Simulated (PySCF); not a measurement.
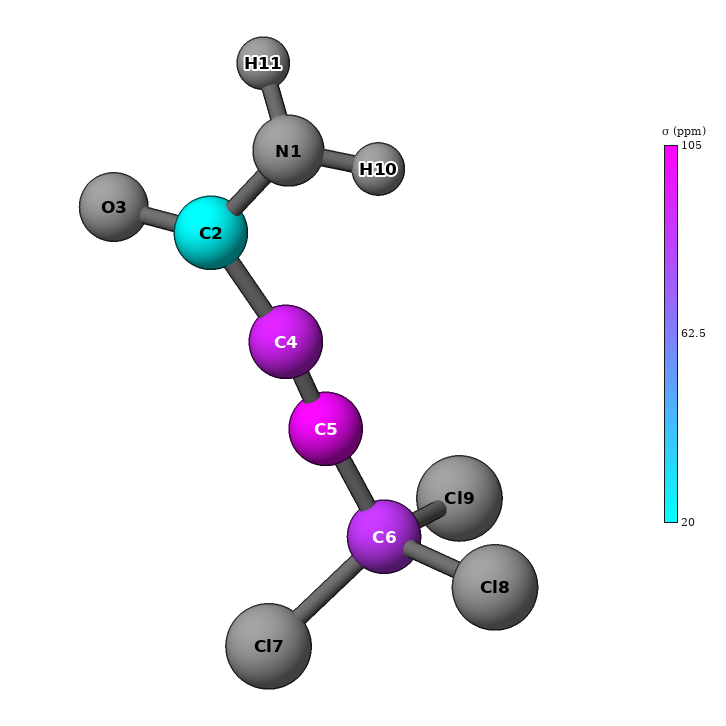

Atoms are coloured by their isotropic NMR shieldings (C only, the others grey). Geometry: a frame of a GFN2-xTB molecular-dynamics simulation, not a minimum. Level of theory: GIAO PBE0/pcSseg-1 NMR shielding, non-relativistic, gas phase (PySCF 2.14.0).

Give the isotropic NMR shieldings of the C atoms atom by atom.

```json
{"atom": "C2", "σ (ppm)": "20.5"}
{"atom": "C4", "σ (ppm)": "93.0"}
{"atom": "C5", "σ (ppm)": "101.9"}
{"atom": "C6", "σ (ppm)": "85.9"}
```

The PBE0/pcSseg-1 NMR shielding run behind this (11 atoms in its input) took 60 s (wall time) on one thread (processor not recorded).
